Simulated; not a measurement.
# Ge3BiSb: response properties

The task, for Ge3BiSb: find the volume at zero pressure.

Computed with an electronic-structure code (DFT PBE, scalar-relativistic, plane waves, PAW, unless a step's input says otherwise).

### 1 The system as given

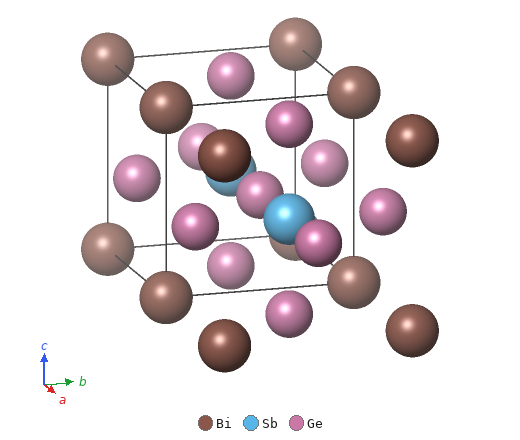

The starting structure, seen slightly off an axis (bismuth brown, antimony blue, germanium pink). 2×1×1 cells are drawn. Atoms on the faces are drawn again on the opposite ones.

Coordinates:

```
CELL_PARAMETERS angstrom
5.86000 0.00000 0.00000
0.00000 5.86000 0.00000
0.00000 0.00000 5.86000
ATOMIC_POSITIONS crystal
Bi 0.00000 0.00000 0.00000
Sb 0.50000 0.50000 0.50000
Ge 0.50000 0.50000 0.00000
Ge 0.50000 0.00000 0.50000
Ge 0.00000 0.50000 0.50000
```

The cell was made up by rule, so the compound may not exist in this form.

This is a trial structure, the antiperovskite prototype, and another one may lie lower.

### 2 Coarse point 1 of the search for the rest volume

input.yaml reads:

```yaml
crystal:
  lattice:
    - [5.86, 0.0, 0.0]
    - [0.0, 5.86, 0.0]
    - [0.0, 0.0, 5.86]
  atoms:
    - { symbol: Bi, position: [0.0, 0.0, 0.0] }
    - { symbol: Sb, position: [0.5, 0.5, 0.5] }
    - { symbol: Ge, position: [0.5, 0.5, 0.0] }
    - { symbol: Ge, position: [0.5, 0.0, 0.5] }
    - { symbol: Ge, position: [0.0, 0.5, 0.5] }
basis:
  ecutwfc: 420
kpoints:
  mp_grid: { grid: [4, 4, 4] }
hamiltonian:
  xc: pbe
scf:
  occupations: { method: gaussian, width: 0.05 }
output:
  forces: true
  stress: true
  eigenvalues: true
```

Started as:

```console
$ dft run input.yaml --threads 1 --pin off --max-ram 1228MiB --backend cpu --events-out ev --progress --plain --runs-dir out
```

Standard output, cut to the lines that bear on the results:

```text
[...]
SCF converged after 9 iterations
Free energy (F): -31760.816509 eV
[...]
E sigma→0 (E₀):  -31760.809106 eV
Entropy (-TS):   -0.014807 eV (-2.961 meV/atom)
Fermi energy:    4.869893 eV
[...]
--- Forces (eV/Å), atoms counted from 1 ---
  atom   1  Bi    -0.00000000     0.00000000    -0.00000000
  atom   2  Sb     0.00000000    -0.00000000     0.00000000
  atom   3  Ge    -0.00000000     0.00000000     0.00000000
  atom   4  Ge    -0.00000000    -0.00000000     0.00000000
  atom   5  Ge     0.00000000     0.00000000     0.00000000
[...]
--- Stress (GPa, compression-positive) ---
       -6.155076       0.000000       0.000000
       -0.000000      -6.155076      -0.000000
        0.000000      -0.000000      -6.155076
  P = ⅓ Tr σ = -6.1551 GPa (-61.551 kbar)
--- Band table (eV; the first three rows and the last of 10) ---
[...]
```

Wall time 14 s (1 thread of Arm Neoverse N1, shared host); peak memory 0.45 GiB.

### 3 Seeking zero pressure, try 2

Edit input.yaml of step 2 so:

```diff
@@ -2,5 +2,5 @@
   lattice:
-    - [5.86, 0.0, 0.0]
-    - [0.0, 5.86, 0.0]
-    - [0.0, 0.0, 5.86]
+    - [5.7580454866, 0.0, 0.0]
+    - [0.0, 5.7580454866, 0.0]
+    - [0.0, 0.0, 5.7580454866]
   atoms:
```

Started as:

```console
$ dft run input.yaml --threads 1 --pin off --max-ram 1228MiB --backend cpu --events-out ev --progress --plain --runs-dir out
```

Standard output, cut to the lines that bear on the results:

```text
[...]
SCF converged after 8 iterations
Free energy (F): -31761.206594 eV
[...]
E sigma→0 (E₀):  -31761.199854 eV
Entropy (-TS):   -0.013480 eV (-2.696 meV/atom)
Fermi energy:    5.374365 eV
[...]
--- Forces (eV/Å), atoms counted from 1 ---
  atom   1  Bi    -0.00000000    -0.00000000    -0.00000000
  atom   2  Sb    -0.00000000    -0.00000000    -0.00000000
  atom   3  Ge     0.00000000    -0.00000000    -0.00000000
  atom   4  Ge     0.00000000    -0.00000000    -0.00000000
  atom   5  Ge     0.00000000     0.00000000     0.00000000
[...]
--- Stress (GPa, compression-positive) ---
       -5.936703      -0.000000       0.000000
       -0.000000      -5.936703      -0.000000
        0.000000      -0.000000      -5.936703
  P = ⅓ Tr σ = -5.9367 GPa (-59.367 kbar)
--- Band table (eV; the first three rows and the last of 10) ---
[...]
```

Wall time 11 s (1 thread of Arm Neoverse N1, shared host); peak memory 0.44 GiB.

### 4 Seeking zero pressure, try 3

Edit input.yaml of step 3 so:

```diff
@@ -2,5 +2,5 @@
   lattice:
-    - [5.7580454866, 0.0, 0.0]
-    - [0.0, 5.7580454866, 0.0]
-    - [0.0, 0.0, 5.7580454866]
+    - [5.3452959269, 0.0, 0.0]
+    - [0.0, 5.3452959269, 0.0]
+    - [0.0, 0.0, 5.3452959269]
   atoms:
```

Started as:

```console
$ dft run input.yaml --threads 1 --pin off --max-ram 1228MiB --backend cpu --events-out ev --progress --plain --runs-dir out
```

Standard output, cut to the lines that bear on the results:

```text
[...]
SCF converged after 7 iterations
Free energy (F): -31762.208708 eV
[...]
E sigma→0 (E₀):  -31762.204470 eV
Entropy (-TS):   -0.008475 eV (-1.695 meV/atom)
Fermi energy:    7.613487 eV
[...]
--- Forces (eV/Å), atoms counted from 1 ---
  atom   1  Bi    -0.00000000    -0.00000000    -0.00000000
  atom   2  Sb     0.00000000     0.00000000    -0.00000000
  atom   3  Ge     0.00000000    -0.00000000    -0.00000000
  atom   4  Ge     0.00000000    -0.00000000     0.00000000
  atom   5  Ge     0.00000000     0.00000000     0.00000000
[...]
--- Stress (GPa, compression-positive) ---
       -1.113983       0.000000       0.000000
       -0.000000      -1.113983      -0.000000
        0.000000       0.000000      -1.113983
  P = ⅓ Tr σ = -1.1140 GPa (-11.140 kbar)
--- Band table (eV; the first three rows and the last of 10) ---
[...]
```

Run time: 8.8 s. Hardware: 1 thread of Arm Neoverse N1, shared host; peak memory 0.41 GiB.

### 5 Coarse point 4 of the search for the rest volume

Edit input.yaml of step 4 so:

```diff
@@ -2,5 +2,5 @@
   lattice:
-    - [5.3452959269, 0.0, 0.0]
-    - [0.0, 5.3452959269, 0.0]
-    - [0.0, 0.0, 5.3452959269]
+    - [5.2914844496, 0.0, 0.0]
+    - [0.0, 5.2914844496, 0.0]
+    - [0.0, 0.0, 5.2914844496]
   atoms:
```

Started as:

```console
$ dft run input.yaml --threads 1 --pin off --max-ram 1228MiB --backend cpu --events-out ev --progress --plain --runs-dir out
```

Standard output, cut to the lines that bear on the results:

```text
[...]
SCF converged after 7 iterations
Free energy (F): -31762.223139 eV
[...]
E sigma→0 (E₀):  -31762.218719 eV
Entropy (-TS):   -0.008841 eV (-1.768 meV/atom)
Fermi energy:    7.951619 eV
[...]
--- Forces (eV/Å), atoms counted from 1 ---
  atom   1  Bi    -0.00000000     0.00000000    -0.00000000
  atom   2  Sb     0.00000000     0.00000000    -0.00000000
  atom   3  Ge     0.00000000     0.00000000     0.00000000
  atom   4  Ge     0.00000000    -0.00000000    -0.00000000
  atom   5  Ge     0.00000000     0.00000000    -0.00000000
[...]
--- Stress (GPa, compression-positive) ---
        0.135308       0.000000       0.000000
       -0.000000       0.135308      -0.000000
        0.000000      -0.000000       0.135308
  P = ⅓ Tr σ = 0.1353 GPa (1.353 kbar)
--- Band table (eV; the first three rows and the last of 10) ---
[...]
```

Wall time 8 s (1 thread of Arm Neoverse N1, shared host); peak memory 0.41 GiB.

Symmetry fixes shape and atoms, so only the volume is sought, on a coarse mesh:

| try | volume (Å³/atom) | pressure (GPa) |
| --- | --- | --- |
| 1 | 40.246 | -6.16 |
| 2 | 38.182 | -5.94 |
| 3 | 30.545 | -1.11 |
| 4 | 29.632 | 0.14 |

### 6 Outcome

| quantity | value |
| --- | --- |
| reference volume V0, last point of the coarse search | 29.63 Å³/atom at 0.1 GPa |

In words: These runs have no spin-orbit coupling; with Bi, Sb it would split and shift bands.
